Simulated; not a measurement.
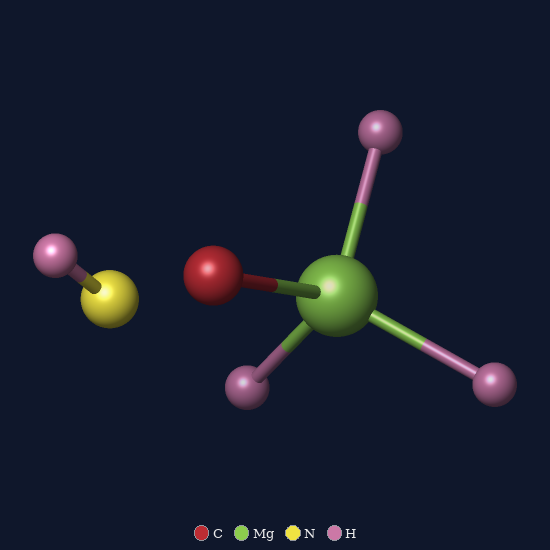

Starting geometry of the run.

The calculation was set up as follows.

```yaml
crystal:
  periodic: [false, false, false]
  atoms:
    - {symbol: C, position_ang: [0.612063, -0.308402, 0.322861]}
    - {symbol: Mg, position_ang: [-1.152773, 0.638773, -0.437467]}
    - {symbol: N, position_ang: [2.140466, -1.254038, 0.614521]}
    - {symbol: H, position_ang: [-2.323009, -0.503118, -0.971351]}
    - {symbol: H, position_ang: [-0.812545, 1.666883, -1.773743]}
    - {symbol: H, position_ang: [-1.918702, 1.613037, 0.755246]}
    - {symbol: H, position_ang: [2.877250, -1.541948, 1.244896]}
basis:
  gaussian: {orbitals: def2-SVPD}
total_charge: -1
hamiltonian: {xc: pbe, dispersion: d4}
relax: {f_tol: 0.03, max_steps: 250}
```

It was started with:

```sh
dft run in.yaml --threads 2 --pin off --events-out ev --progress --plain --max-ram 4352MiB
```

Output (its end):

```
mean field -8025.13466447 eV, -294.9182592875 hartree, gradient 2.1e-5 eV, S^2 0.000000; 1 other end points of the search recorded, 0 dependent functions left out
the calculation of the forces begins
reference -8025.13472966 eV, -294.9182616833 hartree; 15, 15 occupied and 78, 78 virtual orbitals, 808 factors
Total energy: -8025.26220908 eV, -294.9229464655 hartree
Atom 0 at     0.309169     0.008361     0.650612 Å, force    -0.004232     0.000616    -0.006373 eV/Å
Atom 1 at    -1.097929     0.391344    -1.009945 Å, force    -0.000036     0.000018     0.001116 eV/Å
Atom 2 at     1.353267    -0.733255     0.404237 Å, force    -0.000766     0.000990     0.001663 eV/Å
Atom 3 at    -2.501957    -0.731025    -1.207136 Å, force     0.000118    -0.000104    -0.000517 eV/Å
Atom 4 at    -0.819305     1.847341    -2.044742 Å, force    -0.000127     0.000131    -0.000483 eV/Å
Atom 5 at     0.217731     0.393576     1.719521 Å, force     0.003565    -0.001087     0.002695 eV/Å
Atom 6 at     1.961773    -0.865155     1.242417 Å, force     0.001478    -0.000565     0.001899 eV/Å
Dipole moment:     0.638235    -0.131729     0.888899 e Å
```

The run behind this (7 atoms in its input) took 39 s (wall time) on 2 threads of Arm Neoverse V1. The host was shared with other jobs. The program was a development build.
